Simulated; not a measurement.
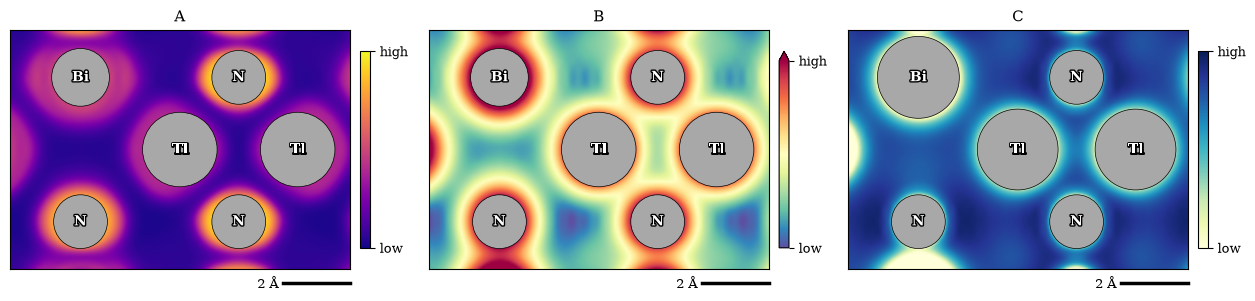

Tl2BiN3: 3 fields on the (110) plane of the conventional cell, with unlabelled colour scales. Grey discs cover the atomic cores.

Space group P-6m2; a cell that goes back to a database of computed crystals (as listed there, or changed since), not necessarily the ambient phase; started from the Ce2CuGe3-187 prototype, which need not be the ambient phase.

The calculation used DFT, PBEsol, plane waves, PAW.

Which field does each panel show? The fields are: electron localisation function, electrostatic potential energy of an electron and valence pseudo-density.

Panel A: electron localisation function. Panel B: valence pseudo-density. Panel C: electrostatic potential energy of an electron (low next to the atoms, rising into the space between them). From the grid: Tl–N (2.81 Å): ρ is about 0.18 e/Å³ halfway; the ELF is about 0.10 at the midpoint (no localised pair shows between them).

Run time: the PBEsol relaxation behind this (6 atoms in its input) took 19 s of wall time on 2 threads of AMD EPYC 9R45 (Zen 5), with a peak memory of 0.49 GiB. The host was shared, and the program was a development build.
